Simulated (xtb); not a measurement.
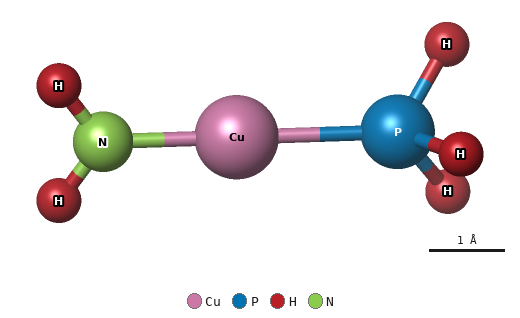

Figure 1. The structure as given in the input (ball-and-stick view, seen at an oblique angle). Sticks mark near contacts.

## CuPNH5: frequency calculation

- system: CuPNH5 (Cu(PH3)(NH2))
- method: GFN2-xTB (xtb 6.7.1)

The geometry was optimised with GFN2-xTB.

Input (geom.xyz):
```
8

Cu    -0.00077     0.00062    -0.53341
P     -0.00348    -0.01461     1.62640
H     -1.07260    -0.51763     2.34461
H      0.09421     1.15032     2.37360
H      0.96532    -0.68826     2.34846
N      0.00486     0.02311    -2.32478
H      0.82270     0.01076    -2.91552
H     -0.81024     0.03568    -2.91936
```

File xcontrol:
```
$chrg 0
$spin 0
$symmetry
   desy=0.01
$end
```

Command:
```bash
xtb geom.xyz --gfn 2 --input xcontrol --hess > xtb.out 2> xtb.err
```

Log:
```
* xtb version 6.7.1
   ID    Z sym.   atoms
    1   29 Cu     1
    2   15 P      2
    3    1 H      3-5, 7, 8
    4    7 N      6

           -------------------------------------------------
          |                Calculation Setup                |
           -------------------------------------------------

          program call               : xtb geom.xyz --gfn 2 --input xcontrol --hess
          coordinate file            : geom.xyz
          omp threads                :                     1

           -------------------------------------------------
          |                 G F N 2 - x T B                 |
           -------------------------------------------------

      * Hamiltonian:
        H0-scaling (s, p, d)           1.850000    2.230000    2.230000
        zeta-weighting                 0.500000
      * Dispersion:
        s8                             2.700000
        a1                             0.520000
        a2                             5.000000
        s9                             5.000000
      * Repulsion:
        kExp                           1.500000    1.000000
        rExp                           1.000000
      * Coulomb:
        alpha                          2.000000
        third order                    shell-resolved
        anisotropic                    true
        a3                             3.000000
        a5                             4.000000
        cn-shift                       1.200000
        cn-exp                         4.000000
        max-rad                        5.000000

          ...................................................
          :                      SETUP                      :
          :.................................................:
          :  # basis functions                  29          :
          :  # atomic orbitals                  27          :
          :  # shells                           13          :
          :  # electrons                        26          :
          :  max. iterations                   250          :
          :  Hamiltonian                  GFN2-xTB          :
          :  restarted?                      false          :
          :  GBSA solvation                  false          :
          :  PC potential                    false          :
          :  electronic temp.          300.0000000     K    :
          :  accuracy                    1.0000000          :
          :  -> integral cutoff          0.2500000E+02      :
          :  -> integral neglect         0.1000000E-07      :
          :  -> SCF convergence          0.1000000E-05 Eh   :
          :  -> wf. convergence          0.1000000E-03 e    :
          :  Broyden damping             0.4000000          :
          :  net charge                          0          :
          :  unpaired electrons                  0          :
          ...................................................

 iter      E             dE          RMSdq      gap      omega  full diag
   1    -11.9216906 -0.119217E+02  0.681E+00    2.38       0.0  T
   2    -11.9285245 -0.683394E-02  0.431E+00    2.06       1.0  T
   3    -11.9295690 -0.104449E-02  0.136E+00    1.58       1.0  T
   4    -11.9309135 -0.134450E-02  0.104E+00    1.85       1.0  T
   5    -11.9306726  0.240944E-03  0.826E-01    1.71       1.0  T
   6    -11.9312144 -0.541817E-03  0.143E-01    1.91       1.0  T
   7    -11.9312232 -0.880885E-05  0.830E-02    1.96       1.0  T
   8    -11.9312330 -0.981648E-05  0.277E-02    1.91       1.3  T
   9    -11.9312343 -0.132834E-05  0.952E-03    1.92       3.7  T
  10    -11.9312345 -0.140174E-06  0.307E-03    1.92      11.5  T
  11    -11.9312345 -0.873632E-08  0.631E-04    1.92      56.0  T
  12    -11.9312345  0.346859E-09  0.564E-04    1.92      62.7  T

   *** convergence criteria satisfied after 12 iterations ***

         #    Occupation            Energy/Eh            Energy/eV
      -------------------------------------------------------------
         1        2.0000           -0.7036502             -19.1473
       ...           ...                  ...                  ...
         7        2.0000           -0.4097899             -11.1510
         8        2.0000           -0.3537347              -9.6256
         9        2.0000           -0.3440919              -9.3632
        10        2.0000           -0.3299084              -8.9773
        11        2.0000           -0.3284507              -8.9376
        12        2.0000           -0.3260718              -8.8729
        13        2.0000           -0.2979183              -8.1068 (HOMO)
        14                         -0.2272810              -6.1846 (LUMO)
        15                         -0.2268274              -6.1723
        16                         -0.0996808              -2.7125
        17                         -0.0777605              -2.1160
        18                         -0.0761983              -2.0735
       ...                                ...                  ...
        27                          1.0555540              28.7231
      -------------------------------------------------------------
                  HL-Gap            0.0706374 Eh            1.9221 eV
             Fermi-level           -0.2625997 Eh           -7.1457 eV

 SCC (total)                   0 d,  0 h,  0 min,  0.012 sec
 SCC setup                      ...        0 min,  0.000 sec (  1.160%)
 Dispersion                     ...        0 min,  0.000 sec (  0.423%)
 classical contributions        ...        0 min,  0.000 sec (  0.239%)
 integral evaluation            ...        0 min,  0.002 sec ( 14.486%)
 iterations                     ...        0 min,  0.006 sec ( 54.247%)
 molecular gradient             ...        0 min,  0.003 sec ( 27.349%)
 printout                       ...        0 min,  0.000 sec (  1.904%)

         :::::::::::::::::::::::::::::::::::::::::::::::::::::
         ::                     SUMMARY                     ::
         :::::::::::::::::::::::::::::::::::::::::::::::::::::
         :: total energy             -11.851235795564 Eh    ::
         :: gradient norm              0.000061155788 Eh/a0 ::
         :: HOMO-LUMO gap              1.922140407965 eV    ::
         ::.................................................::
         :: SCC energy               -11.931234428264 Eh    ::
         :: -> isotropic ES            0.032622882989 Eh    ::
         :: -> anisotropic ES          0.002491258479 Eh    ::
         :: -> anisotropic XC         -0.008049457875 Eh    ::
         :: -> dispersion             -0.003462781611 Eh    ::
         :: repulsion energy           0.079998632700 Eh    ::
         :: add. restraining           0.000000000000 Eh    ::
         :: total charge              -0.000000000000 e     ::
         :::::::::::::::::::::::::::::::::::::::::::::::::::::

           -------------------------------------------------
          |                Numerical Hessian                |
           -------------------------------------------------
step length          :   0.00500
SCC accuracy         :   0.30000
Hessian scale factor :   1.00000
frozen atoms in %    :   0.00000    0
RMS gradient         :   0.00006
estimated CPU  time      0.01 min

writing file <hessian>.

 projected vibrational frequencies (cm⁻¹)
eigval :       -0.00    -0.00     0.00     0.00     0.00     0.00
eigval :       -5.31    88.51    96.96   194.59   285.37   362.11
eigval :      382.49   563.78   569.16  1087.87  1102.58  1116.32
eigval :     1583.59  2329.18  2367.86  2383.39  3474.52  3489.07
           -------------------------------------------------
          |                Property Printout                |
           -------------------------------------------------

    * Orbital Energies and Occupations

         #    Occupation            Energy/Eh            Energy/eV
      -------------------------------------------------------------
         1        2.0000           -0.7036488             -19.1473
         2        2.0000           -0.5420877             -14.7510
         3        2.0000           -0.5032965             -13.6954
         4        2.0000           -0.5013640             -13.6428
         5        2.0000           -0.4787555             -13.0276
         6        2.0000           -0.4443261             -12.0907
         7        2.0000           -0.4097964             -11.1511
         8        2.0000           -0.3537415              -9.6258
         9        2.0000           -0.3440981              -9.3634
        10        2.0000           -0.3299136              -8.9774
        11        2.0000           -0.3284555              -8.9377
        12        2.0000           -0.3260769              -8.8730
        13        2.0000           -0.2979253              -8.1070 (HOMO)
        14                         -0.2272801              -6.1846 (LUMO)
        15                         -0.2268263              -6.1723
        16                         -0.0996810              -2.7125
        17                         -0.0777608              -2.1160
        18                         -0.0761986              -2.0735
        19                          0.0135677               0.3692
        20                          0.0209804               0.5709
        21                          0.0967447               2.6326
        22                          0.2091590               5.6915
        23                          0.2901946               7.8966
        24                          0.4653649              12.6632
       ...                                ...                  ...
        27                          1.0555548              28.7231
      -------------------------------------------------------------
                  HL-Gap            0.0706453 Eh            1.9224 eV
             Fermi-level           -0.2626027 Eh           -7.1458 eV

     #   Z          covCN         q      C6AA      α(0)
     1  29 Cu       1.747     0.022   149.055    27.800
     2  15 P        3.864     0.022   159.233    22.668
     3   1 H        0.977     0.066     2.128     2.279
     4   1 H        0.977     0.065     2.132     2.282
     5   1 H        0.977     0.066     2.128     2.279
     6   7 N        2.535    -0.446    31.718     8.364
     7   1 H        0.860     0.102     1.775     2.087
     8   1 H        0.860     0.102     1.775     2.087

 Mol. C6AA /au·bohr⁶  :       1378.160938
 Mol. C8AA /au·bohr⁸  :      64013.992582
 Mol. α(0) /au        :         69.846276

Wiberg/Mayer (AO) data.
largest (>0.10) Wiberg bond orders for each atom

 ---------------------------------------------------------------------------
     #   Z sym  total        # sym  WBO       # sym  WBO       # sym  WBO
 ---------------------------------------------------------------------------
     1  29 Cu   2.071 --     6 N    1.036     2 P    0.935
     2  15 P    3.865 --     3 H    0.955     5 H    0.954     4 H    0.948
                             1 Cu   0.935
     3   1 H    0.995 --     2 P    0.955
     4   1 H    0.996 --     2 P    0.948
     5   1 H    0.996 --     2 P    0.954
     6   7 N    3.072 --     1 Cu   1.036     7 H    0.977     8 H    0.977
     7   1 H    0.989 --     6 N    0.977
     8   1 H    0.989 --     6 N    0.977
 ---------------------------------------------------------------------------

Topologies differ in total number of bonds
Writing topology from bond orders to xtbtopo.mol

molecular dipole:
                 x           y           z       tot (Debye)
 q only:       -0.004      -0.019       1.751
   full:       -0.005      -0.022       1.649       4.191
molecular quadrupole (traceless):
                xx          xy          yy          xz          yz          zz
 q only:       -0.137      -0.012      -0.881      -0.001       0.010       1.017
  q+dip:       -0.990      -0.025      -2.569      -0.010      -0.008       3.558
   full:        0.728      -0.038      -1.704      -0.008      -0.007       0.976

           -------------------------------------------------
          |               Frequency Printout                |
Molecule has no symmetry elements
It seems to be the C1 point group
           -------------------------------------------------
 projected vibrational frequencies (cm⁻¹)
eigval :       -0.00    -0.00     0.00     0.00     0.00     0.00
eigval :       -5.31    88.51    96.96   194.59   285.37   362.11
eigval :      382.49   563.78   569.16  1087.87  1102.58  1116.32
eigval :     1583.59  2329.18  2367.86  2383.39  3474.52  3489.07
 reduced masses (amu)
   1: 28.98   2: 41.07   3: 32.79   4: 23.71   5: 28.90   6: 26.60   7:  1.33   8: 29.38
   9: 27.93  10:  5.74  11: 28.98  12:  6.86  13:  7.74  14:  3.92  15: 29.42  16:  2.67
  17:  1.83  18:  1.51  19:  2.13  20:  1.83  21:  1.83  22:  1.95  23:  1.53  24:  2.06
 IR intensities (km·mol⁻¹)
   1:  2.26   2:  0.46   3:  0.56   4:  1.59   5:  1.80   6:  0.20   7:  0.02   8:  0.15
   9:  2.29  10:145.91  11: 33.53  12:  0.92  13:  0.23  14:110.13  15: 64.12  16:101.98
  17: 90.70  18:  6.22  19: 60.13  20:202.89  21: 73.84  22: 47.58  23:  0.16  24: 21.63
 Raman intensities (Ä⁴*amu⁻¹)
   1:  0.00   2:  0.00   3:  0.00   4:  0.00   5:  0.00   6:  0.00   7:  0.00   8:  0.00
   9:  0.00  10:  0.00  11:  0.00  12:  0.00  13:  0.00  14:  0.00  15:  0.00  16:  0.00
  17:  0.00  18:  0.00  19:  0.00  20:  0.00  21:  0.00  22:  0.00  23:  0.00  24:  0.00
 output can be read by thermo (or use thermo option).
 writing <g98.out> molden fake output.
 recommended (thermochemical) frequency scaling factor: 1.0
           -------------------------------------------------
          |             Thermodynamic Functions             |
           -------------------------------------------------

c1  symmetry found (for desy threshold:  0.10E-01) used in thermo
 inverting freq            1   5.3081353008477885

          ...................................................
          :                      SETUP                      :
          :.................................................:
          :  # frequencies                          18      :
          :  # imaginary freq.                       0      :
          :  linear?                             false      :
          :  only rotor calc.                    false      :
          :  symmetry                               c1      :
          :  rotational number                       1      :
          :  scaling factor                  1.0000000      :
          :  rotor cutoff                   50.0000000 cm⁻¹ :
          :  imag. cutoff                  -20.0000000 cm⁻¹ :
          :.................................................:

    mode    ω/cm⁻¹     T·S(HO)/kcal·mol⁻¹    T·S(FR)/kcal·mol⁻¹   T·S(vib)
   ------------------------------------------------------------------------
       1      5.31    -2.76370 (  0.01%)    -1.71441 ( 99.99%)    -1.71455
       2     88.51    -1.10096 ( 90.76%)    -0.88696 (  9.24%)    -1.08118
       3     96.96    -1.04787 ( 93.39%)    -0.86000 (  6.61%)    -1.03546
       4    194.59    -0.65104 ( 99.57%)    -0.65381 (  0.43%)    -0.65106
       5    285.37    -0.44759 ( 99.91%)    -0.54044 (  0.09%)    -0.44768
   ------------------------------------------------------------------------

   temp. (K)  partition function   enthalpy   heat capacity  entropy
                                   cal/mol     cal/K/mol   cal/K/mol   J/K/mol
 298.15  VIB  0.112E+04             2854.730     14.459     19.895
         ROT  0.378E+05              888.752      2.981     23.928
         INT  0.422E+08             3743.482     17.439     43.823
         TR   0.117E+28             1481.254      4.968     40.079
         TOT                        5224.7363    22.4076    83.9022   351.0467

       T/K    H(0)-H(T)+PV         H(T)/Eh          T*S/Eh         G(T)/Eh
   ------------------------------------------------------------------------
    298.15    0.832615E-02    0.572673E-01    0.398646E-01    0.174026E-01
   ------------------------------------------------------------------------

         :::::::::::::::::::::::::::::::::::::::::::::::::::::
         ::                  THERMODYNAMIC                  ::
         :::::::::::::::::::::::::::::::::::::::::::::::::::::
         :: total free energy         -11.833833172665 Eh   ::
         ::.................................................::
         :: total energy              -11.851235796159 Eh   ::
         :: zero point energy           0.048941107119 Eh   ::
         :: G(RRHO) w/o ZPVE           -0.031538483625 Eh   ::
         :: G(RRHO) contrib.            0.017402623494 Eh   ::
         :::::::::::::::::::::::::::::::::::::::::::::::::::::
imag cut-off (cm-1) :    5.00
 found            1  significant imaginary frequency
 writing imag mode distorted coords to xtbhess.xyz
 for further optimization.

           -------------------------------------------------
          | TOTAL ENERGY              -11.851235796159 Eh   |
          | TOTAL ENTHALPY            -11.793968541716 Eh   |
          | TOTAL FREE ENERGY         -11.833833172665 Eh   |
          | GRADIENT NORM               0.000062192014 Eh/α |
          | HOMO-LUMO GAP               1.922355406948 eV   |
           -------------------------------------------------

------------------------------------------------------------------------
------------------------------------------------------------------------
 total:
 *  cpu-time:     0 d,  0 h,  0 min,  0.385 sec
 * ratio c/w:     0.883 speedup
 SCF:
 *  cpu-time:     0 d,  0 h,  0 min,  0.012 sec
 * ratio c/w:     0.966 speedup
 analytical hessian:
 *  cpu-time:     0 d,  0 h,  0 min,  0.349 sec
 * ratio c/w:     0.880 speedup
```

File vibspectrum:
```
$vibrational spectrum
#  mode     symmetry     wave number   IR intensity    selection rules
#                         cm**(-1)      (km*mol⁻¹)        IR
     1                      -0.00         0.00000          -
     2                      -0.00         0.00000          -
     3                       0.00         0.00000          -
     4                       0.00         0.00000          -
     5                       0.00         0.00000          -
     6                       0.00         0.00000          -
     7        a             -5.31         0.02054         YES
     8        a             88.51         0.15471         YES
     9        a             96.96         2.29250         YES
    10        a            194.59       145.90896         YES
    11        a            285.37        33.53166         YES
    12        a            362.11         0.92436         YES
    13        a            382.49         0.22819         YES
    14        a            563.78       110.13352         YES
    15        a            569.16        64.11685         YES
    16        a           1087.87       101.97656         YES
    17        a           1102.58        90.69726         YES
    18        a           1116.32         6.22119         YES
    19        a           1583.59        60.13059         YES
    20        a           2329.18       202.89058         YES
    21        a           2367.86        73.83769         YES
    22        a           2383.39        47.58494         YES
    23        a           3474.52         0.15929         YES
    24        a           3489.07        21.62877         YES
$end
```

Standard error:
```
normal termination of xtb
```

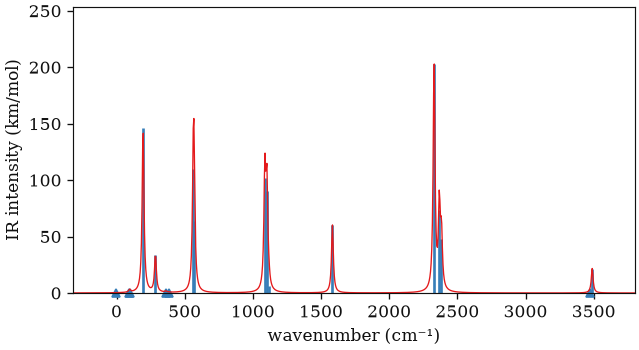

Figure 2. Harmonic infrared spectrum, unscaled: sticks (degenerate modes added up, dark ones marked on the axis) with a Lorentzian envelope of 16 cm⁻¹ full width, scaled to the tallest stick. 18 modes from 5i to 3489 cm⁻¹, none imaginary beyond the noise of the force constants (under 8i cm⁻¹). The strongest line is at 2329 cm⁻¹ (203 km/mol).

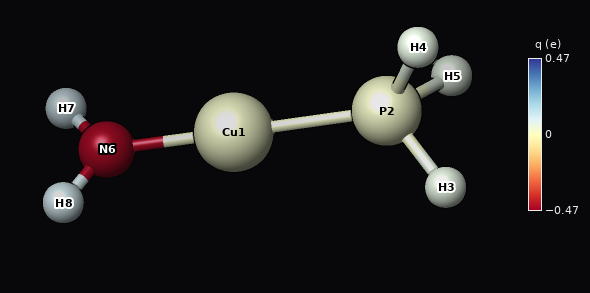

Figure 3. Mulliken charges, as the colour of each atom (ball-and-stick view, seen at a tilt; atoms are numbered from 1 in the order of the input). By element: Cu +0.02, P +0.02, H +0.07 to +0.10 and N −0.45 e.

Summary:

| quantity | value |
| --- | --- |
| outcome | converged |
| electrons treated | 26 |
| total energy | −11.851236 hartree |
| dispersion energy | −0.003463 hartree |
| basis functions | 29 |
| HOMO | −8.11 eV |
| LUMO | −6.18 eV |
| zero-point energy | 0.048941 hartree |
| dipole moment | 4.19 D |
| wavenumbers, lowest and highest | 5i and 3489 cm⁻¹ |
| hardware | 1 thread of Intel Xeon @ 2.50GHz (Skylake/Cascade Lake), 189 GiB of memory available, shared host |
| peak memory | 0.072 GiB |

Settings chosen away from the usual ones: method = gfn2-xtb; task = frequencies; x = {"symmetry_threshold": 0.01}; geo = {"prev": "A"}.
